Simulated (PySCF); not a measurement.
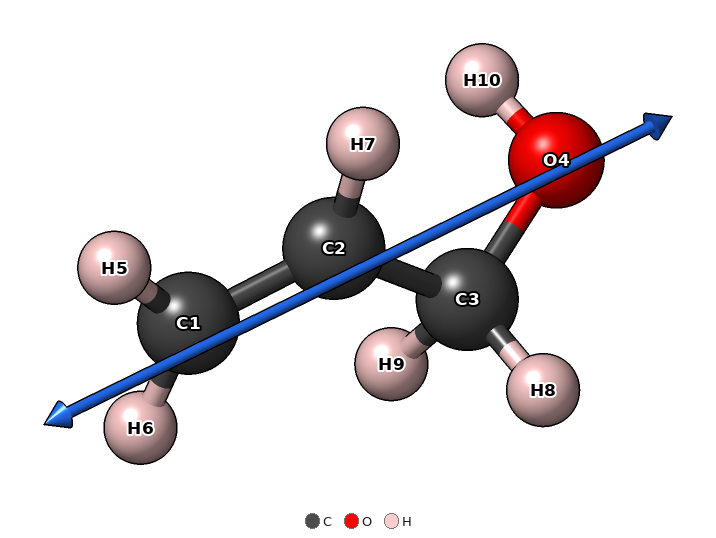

The double arrow shows the direction of the transition dipole to excited singlet state 2 (its length means nothing). Geometry: a frame of a GFN2-xTB molecular-dynamics simulation, not a minimum. Level of theory: TDDFT PBE0/def2-SVPD, vertical, gas phase, core orbitals frozen in the response (PySCF 2.14.0).

Question: How is the transition polarised?

Answer: Close to the long direction C1···O4.

Question: Where does the transition lie, and how strong is it?

Answer: 7.23 eV (172 nm), oscillator strength 0.17, of mixed character, with the largest part HOMO → LUMO (weight 0.40); transition dipole 2.51 D.

Timing: the TDDFT PBE0/def2-SVPD run behind this (10 atoms in its input) took 18 s on one thread (processor not recorded).
